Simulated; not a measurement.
```xyz
5
charge 1, multiplicity 1
C     1.0135    0.8146   -0.0149
C    -0.0234   -0.0098    0.0424
C    -1.0080   -0.7736    0.1878
Si   -2.4262   -1.9616   -0.0196
H    -2.7177   -1.8842    1.4630
```

Work out the structure from the coordinates.

Formula C3HSi(+). All atoms lie on one plane. Coordination, clear cases only: 1 C linear; 1 Si bent.

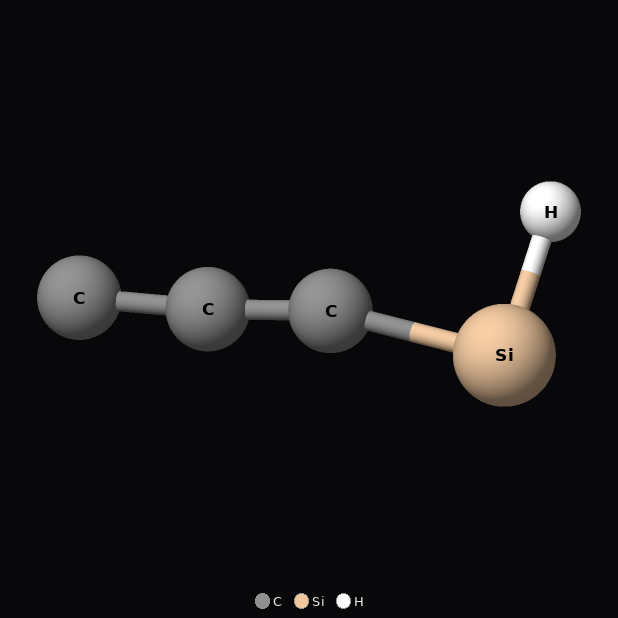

The picture comes from a calculation with the program.

Cost: the PBE0-D4/def2-TZVPP run behind this (5 atoms in its input) took 1.4 s (wall time) on 2 threads of AMD EPYC 7B13. The host was shared with other jobs. The program was a development build.
